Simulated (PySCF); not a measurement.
## NMR shielding calculation of C₁₈H₄₀Ge₁₈

System: C₁₈H₄₀Ge₁₈.
Method: GIAO KT3/pcSseg-1 NMR shielding, non-relativistic, gas phase (PySCF 2.14.0).

The geometry comes from this level: GFN2-xTB. Figures and captions count atoms from 1; the log counts them from 0 in places.

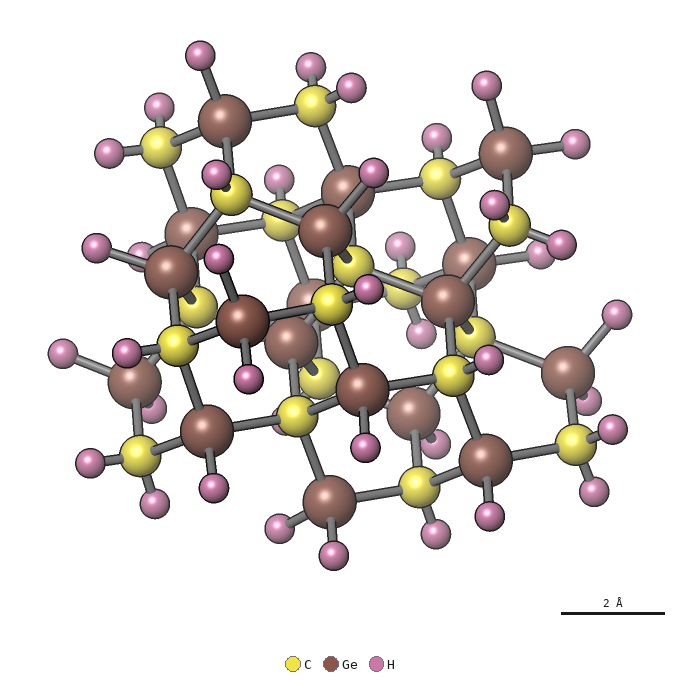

The structure as given in the input (ball-and-stick view, seen at a tilt). Sticks mark near contacts.

## Input file
```
{"job": {"kind": "nmr", "xc": "KT3", "basis": "pcSseg-1", "pop": false}, "charge": 0, "multiplicity": 1}
C     -0.765304     0.774044    -3.051956
C     -2.373640    -0.164313    -0.429566
Ge    -2.375742    -0.160433    -2.408098
C     -2.346665    -2.006862    -3.104134
C     -0.753661    -2.921404    -0.415816
Ge    -0.754174    -2.933898    -2.394973
C     -0.768602     0.784680     2.249082
Ge    -0.771899     0.786331     0.255034
Ge    -2.329277    -0.160002     2.962270
C     -2.336906    -1.999762     2.279202
Ge    -2.343464    -2.000338     0.291090
Ge    -0.742991    -2.950082     2.935057
C     -0.739210    -4.796663     2.234961
Ge    -0.779676    -4.762598     0.260856
C     -0.754506     2.646526    -0.422255
Ge    -0.757502     2.635798    -2.400179
C     -2.356974     3.590241     2.232433
Ge    -2.337321     3.590109     0.255373
Ge    -0.775529     2.632854     2.924584
C      2.455692     0.812542    -3.100064
C      0.855061    -0.140247    -0.415733
Ge     0.867610    -0.150379    -2.405653
C      0.874148    -2.030665    -3.040533
C      2.474041    -2.929771    -0.392444
Ge     2.453903    -2.971600    -2.360096
C      2.447136     0.789320     2.263950
Ge     2.448025     0.801438     0.277450
Ge     0.833946    -0.137877     2.921969
C      0.840261    -1.995809     2.267551
Ge     0.858572    -2.000920     0.274093
C      0.839049     3.557020    -3.105343
C      2.449160     2.642757    -0.436561
Ge     2.454527     2.659102    -2.418848
C      0.855032     3.537330     2.275458
Ge     0.849890     3.549446     0.286268
Ge     2.434014     2.613199     2.981428
H     -0.758107     0.775142    -4.142234
H     -3.266443     0.340046    -0.062660
H     -3.617843     0.583125    -2.897791
H     -2.303061    -1.988775    -4.191219
H     -3.249687    -2.536627    -2.809946
H     -0.741304    -4.390792    -2.869600
H     -3.618323     0.541215     2.566191
H     -2.268674    -0.141987     4.474146
H     -3.234585    -2.505494     2.632374
H     -3.597087    -2.746581    -0.179195
H     -0.725059    -2.936832     4.461386
H     -1.608704    -5.331376     2.611389
H      0.146411    -5.321957     2.585856
H     -2.027128    -5.438597    -0.262779
H      0.387519    -5.528555    -0.324485
H     -2.034423     3.326813    -2.887298
H     -2.338438     4.614856     2.598066
H     -3.265763     3.121598     2.603650
H     -2.310215     5.002489    -0.284208
H     -3.586358     2.942565    -0.305342
H     -0.777294     2.583045     4.450603
H      2.409539     0.820854    -4.187636
H      3.366696     0.296554    -2.803719
H      0.881559    -2.030686    -4.129676
H      3.361529    -2.415799    -0.029981
H      2.487464    -3.944123     0.001395
H      3.715033    -2.347796    -2.914654
H      2.427795    -4.399638    -2.852583
H      3.331909     0.260577     2.614742
H      3.707367     0.074362    -0.210379
H      0.792397    -0.117260     4.449005
H      1.743226    -2.492199     2.621842
H      0.826974     4.601798    -2.802460
H      0.830465     3.518929    -4.193088
H      3.336117     3.152767    -0.063162
H      3.704485     3.393829    -2.903337
H      0.849294     4.568130     2.627469
H      0.822709     5.007686    -0.183211
H      3.708948     3.344339     2.598958
H      2.390583     2.573603     4.492870
```

The first line tells a small driver script what to run in PySCF; the rest is the geometry in Å.

Launch command:
```bash
OMP_NUM_THREADS=8 python <driver script> task.json out
```

## Output
```
start: PBE on a coarse grid of 287559 points
cycle   1  E = -38083.9260687944  dE = -6.027e+00  |g| = 4.780e+00  |ddm| = 1.116e+01
cycle   2  E = -38080.4562973500  dE =  3.470e+00  |g| = 6.441e+00  |ddm| = 8.008e+00
cycle   3  E = -38085.4886853005  dE = -5.032e+00  |g| = 1.209e+00  |ddm| = 6.520e+00
cycle   4  E = -38085.8087131433  dE = -3.200e-01  |g| = 6.003e-01  |ddm| = 2.499e+00
cycle   5  E = -38085.8841556561  dE = -7.544e-02  |g| = 2.287e-01  |ddm| = 1.192e+00
cycle   6  E = -38085.8976763741  dE = -1.352e-02  |g| = 5.585e-02  |ddm| = 3.866e-01
cycle   7  E = -38085.8983632648  dE = -6.869e-04  |g| = 2.090e-02  |ddm| = 9.528e-02
cycle   8  E = -38085.8984588488  dE = -9.558e-05  |g| = 6.681e-03  |ddm| = 3.169e-02
final grid: 562886 points
cycle   9  E = -38248.0476347186  dE = -1.992e-02  |g| = 2.013e+00  |ddm| = 2.145e+00
cycle  10  E = -38247.8494739689  dE =  1.982e-01  |g| = 2.549e+00  |ddm| = 2.718e+00
cycle  11  E = -38248.2892752077  dE = -4.398e-01  |g| = 1.841e-01  |ddm| = 1.626e+00
cycle  12  E = -38248.2954918891  dE = -6.217e-03  |g| = 9.651e-02  |ddm| = 4.307e-01
cycle  13  E = -38248.2977706789  dE = -2.279e-03  |g| = 3.303e-02  |ddm| = 1.946e-01
cycle  14  E = -38248.2980496519  dE = -2.790e-04  |g| = 4.396e-03  |ddm| = 4.679e-02
cycle  15  E = -38248.2980573067  dE = -7.655e-06  |g| = 1.887e-03  |ddm| = 9.589e-03
cycle  16  E = -38248.2980590074  dE = -1.701e-06  |g| = 6.721e-04  |ddm| = 3.317e-03
cycle  17  E = -38248.2980657560  dE = -6.749e-06  |g| = 2.996e-04  |ddm| = 1.485e-03
cycle  18  E = -38248.2980718750  dE = -6.119e-06  |g| = 7.548e-05  |ddm| = 4.972e-04
converged SCF energy = -38248.2980718750

GIAO shielding tensors (ppm)
atom      isotropic    diamagn.    paramagn.     s11        s22        s33       span
  0 C      177.262     264.972     -87.710    173.658    177.275    180.854      7.196
  1 C      180.712     259.220     -78.508    175.253    176.930    189.954     14.701
  2 Ge    1369.174    2759.204   -1390.029   1308.628   1378.026   1420.869    112.241
  3 C      182.184     260.497     -78.313    177.545    182.610    186.397      8.852
  4 C      191.385     265.030     -73.645    183.572    188.882    201.701     18.129
  5 Ge    1353.967    2756.478   -1402.511   1309.328   1373.946   1378.627     69.299
  6 C      181.923     262.261     -80.338    173.031    183.001    189.737     16.706
  7 Ge    1323.801    2754.229   -1430.428   1279.985   1344.223   1347.195     67.210
  8 Ge    1451.938    2759.083   -1307.145   1379.698   1421.758   1554.358    174.660
  9 C      186.357     262.718     -76.361    175.665    184.471    198.934     23.269
 10 Ge    1371.641    2758.572   -1386.931   1308.906   1366.780   1439.235    130.329
 11 Ge    1375.714    2760.444   -1384.730   1292.830   1408.369   1425.943    133.112
 12 C      183.857     257.455     -73.598    178.227    180.487    192.856     14.629
 13 Ge    1444.084    2758.029   -1313.945   1328.663   1429.534   1574.055    245.392
 14 C      188.006     264.545     -76.539    179.594    188.482    195.941     16.347
 15 Ge    1357.463    2758.113   -1400.650   1312.147   1375.358   1384.884     72.738
 16 C      185.623     257.103     -71.480    177.383    187.985    191.500     14.117
 17 Ge    1449.749    2759.371   -1309.623   1334.139   1436.068   1579.039    244.900
 18 Ge    1374.098    2758.403   -1384.305   1287.069   1415.686   1419.540    132.471
 19 C      179.360     260.038     -80.678    174.582    178.929    184.569      9.987
 20 C      175.216     262.869     -87.653    165.928    177.360    182.360     16.432
 21 Ge    1300.771    2757.366   -1456.595   1262.641   1310.726   1328.946     66.305
 22 C      180.383     265.288     -84.905    172.222    181.092    187.835     15.613
 23 C      185.368     258.243     -72.876    170.462    188.272    197.369     26.908
 24 Ge    1464.544    2758.147   -1293.604   1373.322   1453.722   1566.587    193.265
 25 C      182.582     257.334     -74.752    176.775    179.269    191.700     14.925
 26 Ge    1384.947    2759.210   -1374.263   1312.781   1407.336   1434.724    121.942
 27 Ge    1365.724    2757.605   -1391.882   1284.571   1397.867   1414.734    130.163
 28 C      173.860     258.926     -85.066    167.495    175.151    178.933     11.439
 29 Ge    1328.378    2757.948   -1429.571   1286.053   1340.403   1358.677     72.624
 30 C      183.421     261.715     -78.294    177.260    185.420    187.583     10.322
 31 C      184.538     263.394     -78.856    172.513    181.789    199.313     26.800
 32 Ge    1369.488    2757.947   -1388.459   1304.272   1391.554   1412.638    108.367
 33 C      185.048     263.443     -78.395    177.010    181.058    197.076     20.066
 34 Ge    1371.949    2757.836   -1385.887   1311.269   1371.552   1433.027    121.758
 35 Ge    1454.021    2758.032   -1304.011   1390.399   1427.307   1544.357    153.957
 36 H       32.101      36.342      -4.241     26.236     29.089     40.979     14.743
 37 H       30.572      36.909      -6.337     26.481     27.252     37.983     11.503
 38 H       26.567      32.030      -5.463     18.539     21.165     39.999     21.460
 39 H       31.734      31.730       0.003     25.927     27.297     41.977     16.050
 40 H       30.970      32.920      -1.950     25.221     27.593     40.096     14.875
 41 H       26.726      32.127      -5.401     19.144     21.392     39.642     20.498
 42 H       27.132      32.809      -5.677     20.319     23.373     37.704     17.385
 43 H       27.692      32.775      -5.084     20.314     22.396     40.365     20.051
 44 H       31.692      34.427      -2.735     24.833     26.873     43.369     18.536
 45 H       26.433      34.811      -8.378     18.939     21.258     39.104     20.164
 46 H       26.949      31.465      -4.515     18.463     22.263     40.123     21.660
 47 H       31.406      28.465       2.941     24.724     27.120     42.373     17.649
 48 H       31.434      29.926       1.508     25.701     27.144     41.456     15.755
 49 H       27.702      30.959      -3.257     19.764     22.935     40.408     20.644
 50 H       27.437      31.229      -3.792     19.024     24.771     38.515     19.491
 51 H       26.834      32.272      -5.438     19.693     21.580     39.230     19.537
 52 H       31.498      28.926       2.572     24.609     27.086     42.798     18.189
 53 H       30.977      31.950      -0.972     24.955     28.361     39.615     14.660
 54 H       27.731      32.152      -4.420     19.487     22.755     40.953     21.466
 55 H       27.389      31.721      -4.332     19.766     25.091     37.310     17.544
 56 H       27.101      32.433      -5.332     20.409     21.321     39.573     19.163
 57 H       31.865      32.383      -0.518     25.366     29.090     41.139     15.774
 58 H       30.429      34.953      -4.524     24.728     29.253     37.307     12.580
 59 H       32.221      35.036      -2.815     26.981     27.981     41.701     14.720
 60 H       30.872      35.249      -4.378     25.031     29.852     37.732     12.700
 61 H       31.133      33.241      -2.108     24.828     28.965     39.605     14.777
 62 H       27.290      29.977      -2.687     19.234     23.235     39.400     20.166
 63 H       27.575      30.306      -2.731     20.232     21.247     41.246     21.014
 64 H       31.635      34.339      -2.704     25.183     27.954     41.768     16.585
 65 H       26.246      35.399      -9.153     19.877     21.882     36.978     17.102
 66 H       27.030      34.615      -7.585     19.414     22.498     39.177     19.763
 67 H       31.778      36.110      -4.332     27.221     28.159     39.956     12.735
 68 H       31.001      32.654      -1.653     24.907     27.872     40.223     15.317
 69 H       31.801      31.549       0.251     26.268     26.867     42.267     15.999
 70 H       31.053      35.364      -4.312     22.891     28.995     41.272     18.381
 71 H       26.451      29.346      -2.894     18.679     19.278     41.397     22.718
 72 H       31.669      33.791      -2.122     25.099     26.519     43.388     18.290
 73 H       26.452      34.418      -7.967     18.667     21.428     39.260     20.593
 74 H       27.115      30.273      -3.158     19.124     21.978     40.244     21.120
 75 H       27.561      30.265      -2.704     20.065     21.937     40.681     20.615
```

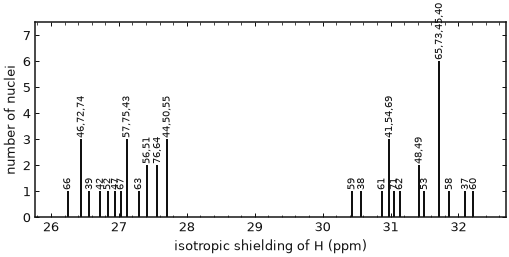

Isotropic shieldings of the hydrogen nuclei in this fixed geometry, labelled by atom number; shielding grows to the right, so chemical shift grows to the left. The least shielded is H66 (26.2 ppm), the most shielded H60 (32.2 ppm).

## Key numbers

```csv
quantity,value
outcome,converged
total energy,−38248.298072 hartree
HOMO,−5.64 eV
LUMO,−0.74 eV
dipole moment,0.55 D
"isotropic shielding, C",173.9 to 191.4 ppm
"isotropic shielding, Ge",1300.8 to 1464.5 ppm
"isotropic shielding, H",26.2 to 32.2 ppm
hardware,"8 CPU threads, shared host"
wall time,2.5 min (CPU time 15 min)
peak memory,6 GiB
```

Spin–orbit coupling is left out, which matters for the heavy atoms.

Hardware: 8 threads of AMD EPYC 7R43. The machine was shared with other jobs.
